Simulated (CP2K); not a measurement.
# GFN1-xTB run of IF (iodine monofluoride)

Aim: the energy change on altering one bond length of IF (iodine monofluoride) at GFN1-xTB, from 2 runs. 

Program for the calculation: CP2K 2026.2.

8 further runs of the same task are left out: 6 that didn't finish, 2 set aside as unsound or not needed.

## Step 1: The molecule

IF has 2 atoms, charge 0, and is taken as a singlet. As SMILES, `FI`. Geometry: the measured bond length.

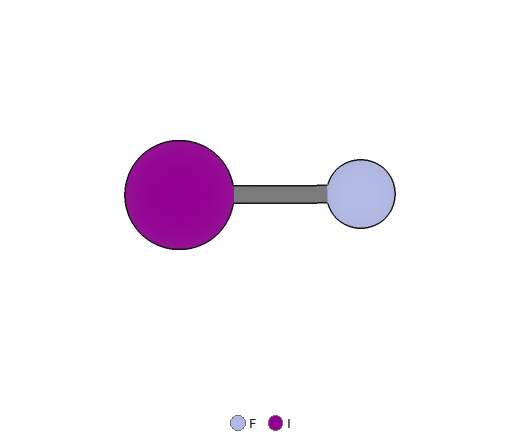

The structure, seen from a chosen angle (fluorine light blue, iodine purple).

## Step 2: A single-point energy at GFN1-xTB

molecule.pdb reads:

```
HETATM    1 F    MOL A   1       0.000   0.000   0.000  1.00  0.00           F
HETATM    2 I    MOL A   1       0.000   0.000   1.910  1.00  0.00           I
END
```

calc.inp reads:

```
&GLOBAL
  PROJECT calc
  RUN_TYPE ENERGY
  PRINT_LEVEL MEDIUM
&END GLOBAL

&FORCE_EVAL
  METHOD Quickstep
  &DFT
    &QS
      METHOD XTB
      EPS_DEFAULT 1.0E-10
      &XTB
        GFN_TYPE 1
        CHECK_ATOMIC_CHARGES F
      &END XTB
    &END QS
    ! cluster boundary conditions
    &POISSON
      PERIODIC NONE
      POISSON_SOLVER ANALYTIC
    &END POISSON
    ! self-consistent field
    &SCF
      SCF_GUESS ATOMIC
      EPS_SCF 1.0E-06
      MAX_SCF 80
      &DIAGONALIZATION
        ALGORITHM STANDARD
      &END DIAGONALIZATION
      &MIXING
        METHOD DIRECT_P_MIXING
        ALPHA 0.4
      &END MIXING
    &END SCF
    &PRINT
      &MOMENTS
        PERIODIC F
        REFERENCE COM
        MAX_MOMENT 1
      &END MOMENTS
      &MO ON
        ENERGIES T
        OCCUPATION_NUMBERS T
        NDIGITS 6
        &EACH
          QS_SCF 0
        &END EACH
        ADD_LAST NUMERIC
      &END MO
      &HIRSHFELD OFF
      &END HIRSHFELD
    &END PRINT
  &END DFT
  &SUBSYS
    ! vacuum box
    &CELL
      ABC 10 10 11.9
      PERIODIC NONE
    &END CELL
    &TOPOLOGY
      COORD_FILE_NAME molecule.pdb
      COORD_FILE_FORMAT PDB
      CONN_FILE_FORMAT OFF
      &CENTER_COORDINATES
      &END CENTER_COORDINATES
    &END TOPOLOGY
  &END SUBSYS
&END FORCE_EVAL
```

On the command line:

```
$ OMP_NUM_THREADS=1 cp2k.psmp calc.inp > calc.out
```

Output:

```text
CP2K| version string:                                       CP2K version 2026.2
[...]
 GLOBAL| Method name                                                        CP2K
[...]
 GLOBAL| Run type                                                         ENERGY
[...]
                             - Atoms:                                          2
[...]
                             - Spherical basis functions:                     13
[...]
 Number of electrons:                                                         14
[...]
     1 P_Mix/Diag. 0.40E+00    0.0     1.24500645        -8.9751678282 -8.98E+00
[...]
    11 DIIS/Diag.  0.52E-07    0.0     0.00000001        -9.0499420705 -8.04E-12
  *** SCF run converged in    11 steps ***
[...]
 TB_DIPOLE| Moment [Debye]          0.00000000       0.00000000       1.93472989
 TB_DIPOLE| Derivative [a.u.]       0.00000000       0.00000000       0.00000000
[...]
 ENERGY| Total FORCE_EVAL ( QS ) energy [hartree]             -9.049942070472294
[...]
```

It took 0.52 s on 1 thread of Arm Neoverse N1, shared host; peak memory 0.14 GiB.

## Step 3: The distorted shape, same level

molecule.pdb reads:

```
HETATM    1 F    MOL A   1       0.000   0.000  -2.292  1.00  0.00           F
HETATM    2 I    MOL A   1       0.000   0.000   1.910  1.00  0.00           I
END
```

job.inp reads:

```
&GLOBAL
  PROJECT_NAME job
  RUN_TYPE ENERGY
  PRINT_LEVEL MEDIUM
&END

&FORCE_EVAL
  METHOD QUICKSTEP
  &DFT
    CHARGE 0
    MULTIPLICITY 1
    # Quickstep
    &QS
      METHOD XTB
      EPS_DEFAULT 1.0E-10
      &XTB
        GFN_TYPE 1
        CHECK_ATOMIC_CHARGES F
      &END
    &END
    # cluster boundary conditions
    &POISSON
      PERIODIC NONE
      POISSON_SOLVER ANALYTIC
    &END
    # self-consistent field
    &SCF
      SCF_GUESS ATOMIC
      EPS_SCF 1.0E-06
      MAX_SCF 40
      &OT ON
        MINIMIZER CG
        PRECONDITIONER FULL_SINGLE_INVERSE
      &END
      &OUTER_SCF
        EPS_SCF 1.0E-06
        MAX_SCF 10
      &END
    &END
    &PRINT
      &MOMENTS
        PERIODIC F
        REFERENCE COM
        MAX_MOMENT 1
      &END
      &MO_CUBES
        NLUMO 3
        NHOMO -1
        WRITE_CUBE F
      &END
      &HIRSHFELD OFF
      &END
    &END
  &END
  &SUBSYS
    &CELL
      ABC [angstrom] 10 10 14.2
      PERIODIC NONE
    &END
    &TOPOLOGY
      COORD_FILE_NAME molecule.pdb
      COORD_FILE_FORMAT PDB
      CONN_FILE_FORMAT OFF
      &CENTER_COORDINATES
      &END
    &END
  &END
&END
```

On the command line:

```
$ OMP_NUM_THREADS=1 cp2k.psmp job.inp > job.out
```

Output:

```text
CP2K| version string:                                       CP2K version 2026.2
[...]
 GLOBAL| Method name                                                        CP2K
[...]
 GLOBAL| Run type                                                         ENERGY
[...]
                             - Atoms:                                          2
[...]
                             - Spherical basis functions:                     13
[...]
 Number of electrons:                                                         14
[...]
     1 OT CG       0.80E-01    0.0     0.00666448        -8.6697573844 -8.67E+00
[...]
    19 OT CG       0.11E+00    0.0     0.00000067        -8.9004891276 -1.04E-11
  *** SCF run converged in    19 steps ***
[...]
 TB_DIPOLE| Moment [Debye]          0.00000000       0.00000000       4.53421324
 TB_DIPOLE| Derivative [a.u.]       0.00000000       0.00000000       0.00000000
[...]
 ENERGY| Total FORCE_EVAL ( QS ) energy [hartree]             -8.900489127601418
[...]
```

Run time: 1.2 s. Hardware: 1 thread of Arm Neoverse N1, shared host; peak memory 0.15 GiB.

## Step 4: What came out

Level: GFN1-xTB.

| quantity | value |
| --- | --- |
| first shape: total energy | -9.04994 Eh |
| first shape: dipole moment (from atomic charges alone) | 1.93 D |
| first shape: HOMO energy | -12.57 eV |
| first shape: dispersion energy | -0.50 kJ/mol |
| distorted shape: total energy | -8.90049 Eh |
| distorted shape: dipole moment (from atomic charges alone) | 4.53 D |
| distorted shape: HOMO energy | -13.81 eV |
| distorted shape: dispersion energy | -0.42 kJ/mol |
| energy change with the F1–I2 bond stretched from 1.910 to 4.202 Å | 4.067 eV |

**Reading.** One bond (distorted shape) is far stretched, which a spin-restricted single reference describes badly. With the F1–I2 bond stretched from 1.910 to 4.202 Å the energy rises by 4.07 eV (392 kJ/mol). The first shape isn't relaxed at this level, so the change isn't measured from a minimum. A restricted reference can't describe the breaking bond well at this length. The dipole (first shape) comes from point charges on the atoms alone, without atomic dipoles, so it is partial. The dipole (distorted shape) comes from point charges on the atoms alone, without atomic dipoles, so it is partial.
